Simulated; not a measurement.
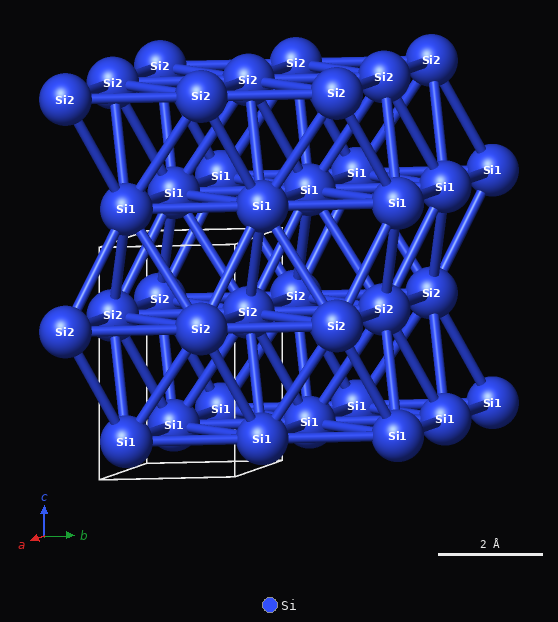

**Figure 1.** The structure (ball-and-stick view of the cell of the calculation, repeated 3 × 3 × 2, seen slightly off an axis; atoms are numbered from 1 in the order of the input). An atom can appear more than once, as a periodic image. Near neighbours in the periodic cell (some may lie outside the picture): Si has 12 Si at 2.65 to 2.73 Å.

**Single-point calculation, with input and output: Si**

- system: Si (P6₃/mmc, 2 atoms in the cell)
- method: DFT, LDA, plane waves, PAW

Input file
```yaml
crystal:
  lattice:
    - [2.6547784576, 0.0, 0.0]
    - [-1.3273892288, 2.2991055857, 0.0]
    - [0.0, 0.0, 4.5198932311]
  atoms:
    - { symbol: Si, position: [0.3333333333, 0.6666666667, 0.25] }
    - { symbol: Si, position: [0.6666666667, 0.3333333333, 0.75] }
kpoints:
  mp_grid: { grid: [15, 15, 8] }
  band_path:
    path:
      - [0.0, 0.0, 0.0]
      - [0.5, 0.0, 0.0]
      - [0.3333333333, 0.3333333333, 0.0]
      - [0.0, 0.0, 0.0]
      - [0.0, 0.0, 0.5]
      - [0.5, 0.0, 0.5]
      - [0.3333333333, 0.3333333333, 0.5]
      - [0.0, 0.0, 0.5]
      - [0.5, 0.0, 0.5]
    npoints: 8
scf:
  OCCUPATIONS: { method: fermi_dirac, width: 0.1 }
  max_iter: 100
hamiltonian:
  xc: lda
  pseudopotentials: { kind: paw }
output:
  forces: true
  stress: true
  eigenvalues: true
  populations: true
```

Hardware: 1 thread of Arm Neoverse V1, 112 GiB of memory available, shared host.

Launch command:
```bash
dft run input.yaml --threads 1 --pin off --max-ram 2048MiB --backend cpu --events-out ev --progress --plain --runs-dir out
```

The program's output
```
Error: YAML parse error: error: line 24 column 3: unknown field `OCCUPATIONS`, expected one of max_iter, algorithm, n_extra_bands, self_checks, convergence, lower_state_search, omitted_lower_state_checks, lower_solution_reach, mixing, occupations, eigensolver, initial_density, exx
  --> <input>:24:3
   |
22 |     npoints: 8
23 | scf:
24 |   OCCUPATIONS: { method: fermi_dirac, width: 0.1 }
   |   ^ unknown field `OCCUPATIONS`, expected one of max_iter, algorithm, n_extra_bands, self_checks, convergence, lower_state_search, omitted_lower_state_checks, lower_solution_reach, mixing, occupations, eigensolver, initial_density, exx
25 |   max_iter: 100
26 | hamiltonian:
   |
```

Outcome

```json
{"quantity": "outcome", "value": "refused by the program"}
{"quantity": "space group (tolerance 0.01 Å)", "value": "P6₃/mmc (194)"}
```

This input holds a deliberate fault: a misspelt key (`scf.occupations`). The program refused the input: “YAML parse error: error: line 24 column 3: unknown field `OCCUPATIONS`, expected one of max_iter, algorithm, n_extra_bands, self_checks, convergence, lower_state_search, omitted_lower_state_checks, lower_solution_reach, mixing, occupations, eigensolver, initial_density, exx --> <input>:24:3 | 22 | npoints: 8 23 | scf: …”

Time and hardware: the run behind this (2 atoms in its input) lasted 0.02 s of wall time on one thread of Arm Neoverse V1. The machine was shared, so the time is rough. The program was a development build.
